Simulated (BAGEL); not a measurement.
# C2H5Mg (SMILES [CH2][Mg][CH3]): UHF/def2-SVPD (density fitting with qzvpp-jkfit)

Aim: the energy change on altering one bond length of C2H5Mg at UHF/def2-SVPD (density fitting with qzvpp-jkfit), from 2 runs. 

Program for the calculation: BAGEL 1.2.2.

2 further runs of the same task are left out: 2 set aside as unsound or not needed. Runs told in other sessions of the task aren't counted.

### 1 The system as given

C2H5Mg: 8 atoms, total charge 0, spin state doublet. SMILES: `[CH2][Mg][CH3]`. The shape is that of a PBE0-D4/def2-TZVP optimisation.

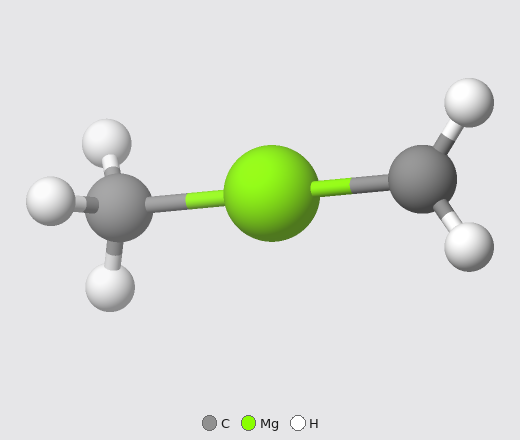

The structure, seen from a chosen angle (carbon grey, magnesium green, hydrogen white).

### 2 A single-point energy at UHF/def2-SVPD (density fitting with qzvpp-jkfit)

The input, input.json:

```json
{ "bagel" : [

{
  "title" : "molecule",
  "basis" : "def2-svpd.json",
  "df_basis" : "qzvpp-jkfit",
  "angstrom" : "true",
  "geometry" : [
    { "atom" : "C", "xyz" : [      -1.307500,       1.238300,      -1.453000 ] },
    { "atom" : "Mg", "xyz" : [      -0.138800,       0.135400,      -0.173100 ] },
    { "atom" : "C", "xyz" : [       1.045400,      -0.983100,       1.125700 ] },
    { "atom" : "H", "xyz" : [      -2.085400,       0.836800,      -2.107700 ] },
    { "atom" : "H", "xyz" : [      -1.252200,       2.321500,      -1.589200 ] },
    { "atom" : "H", "xyz" : [       1.387200,      -0.388900,       1.979700 ] },
    { "atom" : "H", "xyz" : [       1.939800,      -1.373600,       0.629300 ] },
    { "atom" : "H", "xyz" : [       0.503800,      -1.843600,       1.532500 ] }
  ]
},

{ "title" : "uhf", "nopen" : 1 },

{ "title" : "print", "file" : "orbitals.molden", "orbitals" : "true" }

]}
```

The basis set def2-SVPD is read from a file made from the Basis Set Exchange's data (not shown).

Started as:

```
BAGEL_NUM_THREADS=1 BAGEL input.json > input.out
```

The program printed:

```text
* using 1 threads per process

  ===============================================================
  ===============================================================

  *** Geometry ***

  { "atom" : "C", "xyz" : [     -2.470817,      2.340048,     -2.745772 ] },
  { "atom" : "Mg", "xyz" : [     -0.262294,      0.255869,     -0.327112 ] },
  { "atom" : "C", "xyz" : [      1.975520,     -1.857790,      2.127265 ] },
  { "atom" : "H", "xyz" : [     -3.940835,      1.581323,     -3.982976 ] },
  { "atom" : "H", "xyz" : [     -2.366315,      4.386999,     -3.003153 ] },
  { "atom" : "H", "xyz" : [      2.621428,     -0.734914,      3.741091 ] },
  { "atom" : "H", "xyz" : [      3.665691,     -2.595728,      1.189205 ] },
  { "atom" : "H", "xyz" : [      0.952044,     -3.483899,      2.896005 ] },

  Number of auxiliary basis functions:      352

  Since a DF basis is specified, we compute 2- and 3-index integrals:
    o Being stored without compression. Storage requirement is 0.029 GB

  Number of basis functions:      101
  Number of electrons      :       29

    * METHOD: MOLECULE                             0.14

  *** Open-shell HF ***

  === Nuclear Repulsion ===
    72.6559781582

      * DIIS with orbital gradients will be used.

  === UHF iteration (def2-svpd.json) ===
      0       -277.91934186          0.03288566           0.07
      1       -278.03650317          0.01543915           0.07
      2       -278.05669969          0.00717013           0.07
      3       -278.06213770          0.00086472           0.08
      4       -278.06235152          0.00019580           0.07
      5       -278.06237208          0.00005073           0.07
      6       -278.06238132          0.00001172           0.08
      7       -278.06238458          0.00000791           0.08
      8       -278.06238595          0.00000634           0.08
      9       -278.06238710          0.00000324           0.07
     10       -278.06238721          0.00000087           0.07
     11       -278.06238722          0.00000033           0.07
     12       -278.06238723          0.00000011           0.07
     13       -278.06238723          0.00000007           0.07
     14       -278.06238723          0.00000003           0.08
     15       -278.06238723          0.00000002           0.07
     16       -278.06238723          0.00000001           0.07
     17       -278.06238723          0.00000000           0.07
    * SCF iteration converged.

    * S^2 (UHF) is 0.7608

    * Permanent dipole moment:
           (    0.014152,    -0.014068,     0.016888) a.u.

    * METHOD: UHF                                  1.44

    * METHOD: PRINT                                0.03

  ===============================================================
```

It took 1.8 s on 1 thread of Arm Neoverse V1, shared host; peak memory 0.098 GiB.

### 3 The distorted shape, same level

The input, job.json:

```json
{ "bagel" : [

{
  "title" : "molecule",
  "basis" : "def2-svpd.json",
  "df_basis" : "qzvpp-jkfit",
  "angstrom" : true,
  "geometry" : [
    { "atom" : "C", "xyz" : [   -1.145045,    1.496411,   -1.575022 ] },
    { "atom" : "Mg", "xyz" : [    0.023655,    0.393511,   -0.295122 ] },
    { "atom" : "C", "xyz" : [    1.207855,   -0.724989,    1.003678 ] },
    { "atom" : "H", "xyz" : [   -1.922945,    1.094911,   -2.229722 ] },
    { "atom" : "H", "xyz" : [   -1.089745,    2.579611,   -1.711222 ] },
    { "atom" : "H", "xyz" : [    1.549655,   -0.130789,    1.857678 ] },
    { "atom" : "H", "xyz" : [    2.102255,   -1.115489,    0.507278 ] },
    { "atom" : "H", "xyz" : [    0.503800,   -1.843600,    1.532500 ] }
  ]
},
{ "title" : "uhf", "nopen" : 1 },
{ "title" : "print", "file" : "orbitals.molden", "orbitals" : true }

]}
```

The basis set def2-SVPD is read from a file made from the Basis Set Exchange's data (not shown).

Started as:

```
BAGEL_NUM_THREADS=1 BAGEL job.json > job.out
```

The program printed:

```text
* using 1 threads per process

  ===============================================================
  ===============================================================

  *** Geometry ***

  { "atom" : "C", "xyz" : [     -2.163821,      2.827807,     -2.976360 ] },
  { "atom" : "Mg", "xyz" : [      0.044701,      0.743628,     -0.557700 ] },
  { "atom" : "C", "xyz" : [      2.282515,     -1.370031,      1.896677 ] },
  { "atom" : "H", "xyz" : [     -3.633839,      2.069082,     -4.213564 ] },
  { "atom" : "H", "xyz" : [     -2.059320,      4.874758,     -3.233741 ] },
  { "atom" : "H", "xyz" : [      2.928424,     -0.247155,      3.510503 ] },
  { "atom" : "H", "xyz" : [      3.972686,     -2.107969,      0.958616 ] },
  { "atom" : "H", "xyz" : [      0.952044,     -3.483899,      2.896005 ] },

  Number of auxiliary basis functions:      352

  Since a DF basis is specified, we compute 2- and 3-index integrals:
    o Being stored without compression. Storage requirement is 0.029 GB

  Number of basis functions:      101
  Number of electrons      :       29

    * METHOD: MOLECULE                             0.14

  *** Open-shell HF ***

  === Nuclear Repulsion ===
    71.6807262893

      * DIIS with orbital gradients will be used.

  === UHF iteration (def2-svpd.json) ===
      0       -277.88926811          0.03045369           0.07
      1       -277.99701557          0.01489777           0.07
      2       -278.01673990          0.00748906           0.07
      3       -278.02309716          0.00096614           0.07
      4       -278.02337288          0.00027880           0.07
      5       -278.02340368          0.00007434           0.07
      6       -278.02341527          0.00001883           0.07
      7       -278.02341854          0.00001011           0.07
      8       -278.02341992          0.00000686           0.07
      9       -278.02342069          0.00000350           0.07
     10       -278.02342083          0.00000123           0.07
     11       -278.02342083          0.00000034           0.07
     12       -278.02342083          0.00000015           0.07
     13       -278.02342084          0.00000009           0.07
     14       -278.02342084          0.00000005           0.07
     15       -278.02342084          0.00000003           0.07
     16       -278.02342084          0.00000002           0.08
     17       -278.02342084          0.00000001           0.08
    * SCF iteration converged.

    * S^2 (UHF) is 0.7609

    * Permanent dipole moment:
           (   -0.062741,    -0.180658,     0.106214) a.u.

    * METHOD: UHF                                  1.43

    * METHOD: PRINT                                0.03

  ===============================================================
```

Run time: 1.8 s. Hardware: 1 thread of Arm Neoverse V1, shared host; peak memory 0.097 GiB.

### 4 Results

Level: UHF/def2-SVPD (density fitting with qzvpp-jkfit).

```
                                                         quantity          value
                                        first shape: total energy  -278.06239 Eh
                                       first shape: dipole moment         0.07 D
                                                first shape: ⟨S²⟩          0.761
                                    distorted shape: total energy  -278.02342 Eh
                                   distorted shape: dipole moment         0.56 D
                                            distorted shape: ⟨S²⟩          0.761
energy change with the C3–H8 bond stretched from 1.095 to 1.424 Å       1.060 eV
```

In words: With the C3–H8 bond stretched from 1.095 to 1.424 Å the energy rises by 1.06 eV (24 kcal/mol). The first shape isn't relaxed at this level, so the change isn't measured from a minimum.
